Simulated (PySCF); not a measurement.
Run report: C₄H₅F₃O, NMR shielding calculation

- system: C₄H₅F₃O
- method: GIAO HSE06/aug-cc-pVDZ NMR shielding, non-relativistic, gas phase (PySCF 2.14.0)

The geometry comes from this level: GFN2-xTB. Figures and captions count atoms from 1; the log counts them from 0 in places.

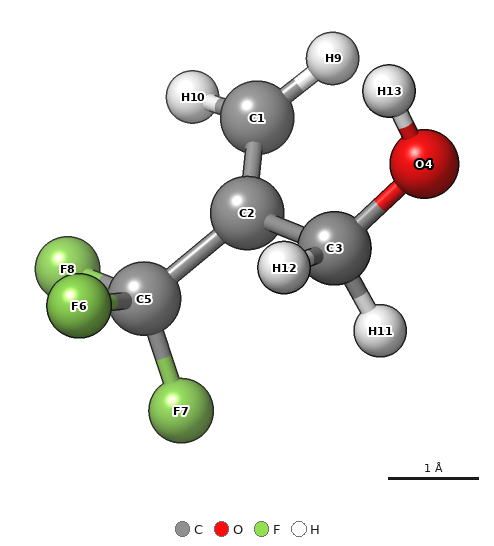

The structure (ball-and-stick view, seen at a tilt; atoms are numbered from 1 in the order of the input). Bond lengths as drawn: C–C 1.32 to 1.51 Å, C–F 1.34 to 1.35 Å, C–H 1.08 to 1.10 Å, C–O 1.40 Å and H–O 0.96 Å.

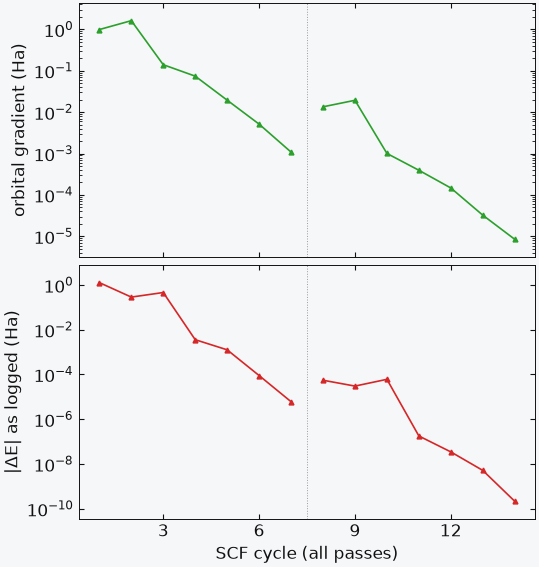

Convergence of the self-consistent field: orbital gradient and size of the energy change against the SCF cycle. The dotted line marks the change from a coarse to the final integration grid. The first 7 cycles use a coarse grid, the final grid takes over at cycle 8, and the field converges after 14 cycles in all.

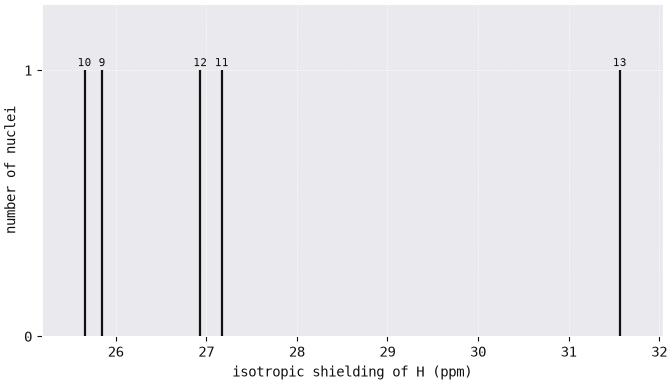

Isotropic shieldings of the hydrogen nuclei in this fixed geometry, labelled by atom number; shielding grows to the right, so chemical shift grows to the left. The least shielded is H10 (25.7 ppm), the most shielded H13 (31.6 ppm).

The input that produced these results follows, with the program's output.

**Input**
```
{"job": {"kind": "nmr", "xc": "HSE06", "basis": "aug-cc-pVDZ", "pop": true}, "charge": 0, "multiplicity": 1}
C     -0.550767     1.326555    -0.555900
C     -0.206474     0.121674    -0.133240
C      1.207932    -0.335444     0.138310
O      2.160055     0.680109     0.028042
C     -1.236103    -0.945587     0.120222
F     -1.224771    -1.359256     1.402767
F     -1.015377    -2.043795    -0.624099
F     -2.488382    -0.553863    -0.138004
H      0.201091     2.071538    -0.751278
H     -1.575800     1.598317    -0.736955
H      1.483895    -1.091277    -0.605358
H      1.242386    -0.813020     1.130230
H      1.997927     1.344537     0.707535
```

The first line tells a small driver script what to run in PySCF; the rest is the geometry in Å.

Run as:
```bash
OMP_NUM_THREADS=1 python <driver script> task.json out
```

**Log**
```
coarse grid: 11792 points
cycle   1  E = -529.5571191606  dE =  1.275e+00  |g| = 9.891e-01  |ddm| = 1.219e+01
cycle   2  E = -529.2697270904  dE =  2.874e-01  |g| = 1.621e+00  |ddm| = 4.401e+00
cycle   3  E = -529.7297643072  dE = -4.600e-01  |g| = 1.399e-01  |ddm| = 2.723e+00
cycle   4  E = -529.7333513016  dE = -3.587e-03  |g| = 7.408e-02  |ddm| = 3.905e-01
cycle   5  E = -529.7346152385  dE = -1.264e-03  |g| = 1.947e-02  |ddm| = 1.556e-01
cycle   6  E = -529.7347047340  dE = -8.950e-05  |g| = 5.134e-03  |ddm| = 6.769e-02
cycle   7  E = -529.7347107970  dE = -6.063e-06  |g| = 1.084e-03  |ddm| = 1.166e-02
final grid: 117712 points
cycle   8  E = -529.7416166664  dE = -5.528e-05  |g| = 1.346e-02  |ddm| = 2.495e-01
cycle   9  E = -529.7415863928  dE =  3.027e-05  |g| = 1.933e-02  |ddm| = 5.703e-02
cycle  10  E = -529.7416470727  dE = -6.068e-05  |g| = 1.006e-03  |ddm| = 3.096e-02
cycle  11  E = -529.7416472509  dE = -1.783e-07  |g| = 3.949e-04  |ddm| = 2.902e-03
cycle  12  E = -529.7416472856  dE = -3.462e-08  |g| = 1.473e-04  |ddm| = 9.660e-04
cycle  13  E = -529.7416472907  dE = -5.156e-09  |g| = 3.249e-05  |ddm| = 3.385e-04
cycle  14  E = -529.7416472909  dE = -2.154e-10  |g| = 8.482e-06  |ddm| = 7.340e-05
converged SCF energy = -529.7416472909

GIAO shielding tensors (ppm)
atom      isotropic    diamagn.    paramagn.     s11        s22        s33       span
  0 C       83.231     237.805    -154.573    -19.662     75.322    194.034    213.696
  1 C       50.522     178.436    -127.913    -54.247     63.317    142.497    196.744
  2 C      134.929     254.088    -119.159    113.881    121.868    169.038     55.157
  3 O      313.010     385.785     -72.775    270.858    294.291    373.881    103.023
  4 C       69.010     262.286    -193.275     62.877     66.820     77.334     14.458
  5 F      260.809     476.598    -215.789    176.857    259.092    346.477    169.620
  6 F      262.369     476.204    -213.835    179.095    262.258    345.755    166.659
  7 F      273.528     473.066    -199.538    192.019    281.331    347.233    155.214
  8 H       25.851      35.407      -9.557     23.326     24.556     29.670      6.344
  9 H       25.656      36.684     -11.028     22.909     24.380     29.680      6.771
 10 H       27.171      28.323      -1.153     22.134     28.466     30.913      8.779
 11 H       26.934      28.237      -1.304     21.206     27.940     31.656     10.451
 12 H       31.565      35.183      -3.619     23.468     28.106     43.121     19.652
```

**Summary**

```csv
quantity,value
outcome,converged
total energy,−529.741647 hartree
HOMO,−7.92 eV
LUMO,−1.16 eV
dipole moment,1.93 D
"isotropic shielding, C",50.5 to 134.9 ppm
"isotropic shielding, O",313.0 ppm
"isotropic shielding, F",260.8 to 273.5 ppm
"isotropic shielding, H",25.7 to 31.6 ppm
hardware,"1 CPU thread, shared host"
wall time,58 s
peak memory,1 GiB
```

**Notes**

Settings chosen away from the usual ones: HSE06/aug-cc-pVDZ.

Hardware: one thread of Arm Neoverse V2. The machine was shared with other jobs.
